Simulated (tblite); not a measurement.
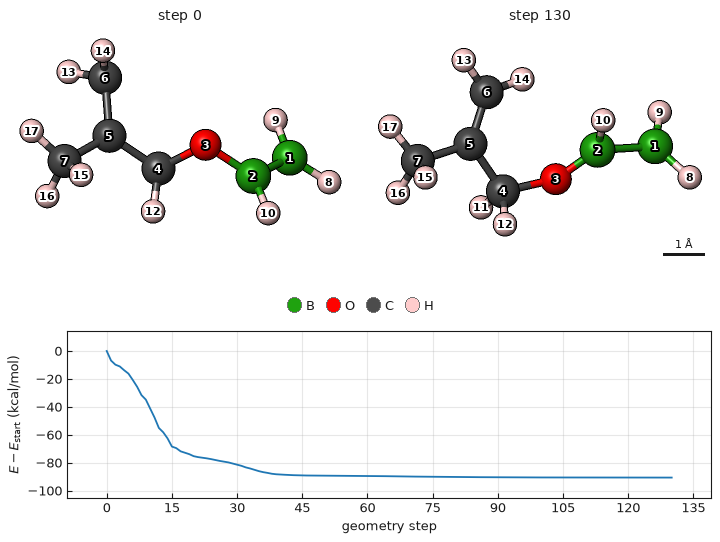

First and last geometry of a relaxation of C4H10B2O (charge +1, multiplicity 2), with the history of the run. The picture is a ball-and-stick view, seen at a tilt.

Computed with GFN2-xTB geometry optimisation, gas phase in tblite 0.8.0. 

Q: Read the history and describe the run.

A: It converged. The energy falls by 90.6 kcal/mol in 130 geometry steps. The atom that moves furthest after the best rigid fit is H10 (2.36 Å). Largest moves by element: H 2.36 Å, O 1.36 Å, B 0.84 Å, C 0.79 Å. Among the contacts that change: B2–O3 1.462 → 1.275 Å, C5–C6 1.498 → 1.331 Å, O3–C4 1.421 → 1.390 Å, C6–H14 1.106 → 1.078 Å. Bond angles that change, for instance: B2–O3–C4 108.6° → 144.5°, C5–C6–H14 109.5° → 123.4°, B1–B2–H10 119.5° → 107.0°. Among other motions, groups turn about O3–C4 by about 150°, B2–O3 by about 95°, B1–B2 by about 95°. The run took 0.89 s on 1 thread of Arm Neoverse V1 (shared host).
